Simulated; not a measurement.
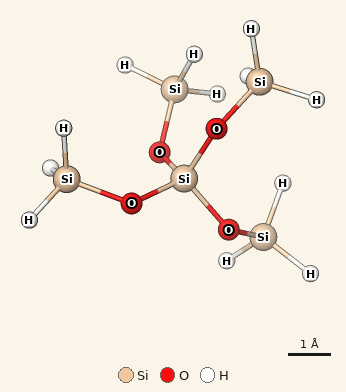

This is the input geometry for a relaxation of Si$_{5}$H$_{12}$O$_{4}$. The picture is a ball-and-stick view, seen at a tilt.

The run prepares the start of a later molecular dynamics calculation, from a guessed geometry.

Computed with RHF/STO-3G.

Input file:
```yaml
crystal:
  periodic: [false, false, false]
  atoms:
    - { symbol: Si, position_ang: [0.0, 0.0, 0.0] }
    - { symbol: O, position_ang: [0.0, 0.0, 1.68] }
    - { symbol: Si, position_ang: [-1.3147, -0.4067, 2.6436] }
    - { symbol: H, position_ang: [-2.239, -1.2403, 1.8804] }
    - { symbol: H, position_ang: [-0.8506, -1.1432, 3.8157] }
    - { symbol: H, position_ang: [-1.9987, 0.8095, 3.0733] }
    - { symbol: O, position_ang: [1.5842, 0.0, -0.5594] }
    - { symbol: Si, position_ang: [2.4906, -1.3762, -0.8866] }
    - { symbol: H, position_ang: [1.6598, -2.3521, -1.5857] }
    - { symbol: H, position_ang: [3.6318, -1.0202, -1.7249] }
    - { symbol: H, position_ang: [2.9691, -1.9538, 0.366] }
    - { symbol: O, position_ang: [-0.7913, 1.3709, -0.5594] }
    - { symbol: Si, position_ang: [-2.4002, 1.4263, -1.0396] }
    - { symbol: H, position_ang: [-3.2124, 0.6421, -0.1138] }
    - { symbol: H, position_ang: [-2.862, 2.8114, -1.0378] }
    - { symbol: H, position_ang: [-2.5267, 0.8736, -2.385] }
    - { symbol: O, position_ang: [-0.7913, -1.3709, -0.5594] }
    - { symbol: Si, position_ang: [-1.673, -2.4329, 0.3983] }
    - { symbol: H, position_ang: [-1.2634, -2.287, 1.792] }
    - { symbol: H, position_ang: [-3.0964, -2.1323, 0.2761] }
    - { symbol: H, position_ang: [-1.4264, -3.8036, -0.0398] }
basis:
  gaussian: { orbitals: STO-3G }
hamiltonian:
  xc: hf
relax:
  f_tol: 0.02
  max_steps: 40
```

Run as
```bash
dft run input.yaml --threads 1 --pin off --max-ram 2048MiB --backend cpu --events-out ev --progress --plain --runs-dir out
```

Predict the outcome.

Answer. The atom that moves furthest after the best rigid fit is H4 (2.07 Å). Largest moves by element: H 2.07 Å, O 1.20 Å, Si 0.87 Å. Near-neighbour distances that change, for instance: H4–Si18 1.985 → 4.779 Å, Si3–H19 2.065 → 4.707 Å, Si3–Si18 3.046 → 4.594 Å, Si1–O12 1.679 → 1.616 Å. Among the angles between lasting bonds that change: Si1–O12–Si13 125.0° → 130.8°, Si1–O17–Si18 125.0° → 129.6°, Si1–O2–Si3 125.0° → 129.3°. Among other motions, groups turn about Si1–O2 by about 100°, Si1–O12 by about 80°, O2–Si3 by about 50°. The energy falls by 80.7 kcal/mol in 26 geometry steps. The largest force component goes from 4.6 to 0.0046 eV/Å. The forces were under the threshold at step 13 (counted from 0), but the run went on from there.

The structure at the end:

```xyz
21

Si   -0.6347   -0.5176    0.1758
O    -0.5335   -0.8374    1.7604
Si   -0.8577    0.1421    3.0472
H    -2.2568    0.3803    3.1711
H    -0.3958   -0.5137    4.2227
H    -0.1908    1.3953    2.9237
O     0.8001   -0.1116   -0.4454
Si    2.1707   -0.9915   -0.6809
H     1.9226   -2.1267   -1.5058
H     3.1335   -0.1567   -1.3136
H     2.6972   -1.4521    0.5610
O    -1.6428    0.7310   -0.0159
Si   -2.2089    1.4571   -1.3821
H    -3.2813    0.7019   -1.9392
H    -2.6856    2.7520   -1.0349
H    -1.1893    1.5830   -2.3696
O    -1.1829   -1.8464   -0.5692
Si   -1.8033   -3.2308    0.0743
H    -0.7975   -3.9713    0.7602
H    -2.8610   -2.9498    0.9872
H    -2.3127   -4.0223   -0.9929
```

The end point in the same view:

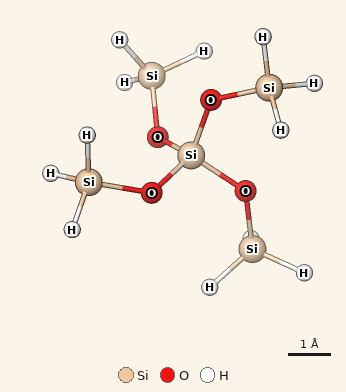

Limits of the set-up: Hartree-Fock leaves out electron correlation; STO-3G is a minimal basis, so the numbers are rough.

Timing: a run of the calculation behind this (21 atoms in its input) needed 2.2 min of wall time on one thread of Intel Xeon Platinum 8488C (Sapphire Rapids), with a peak memory of 0.25 GiB. The host was shared with other jobs. The program was a development build.
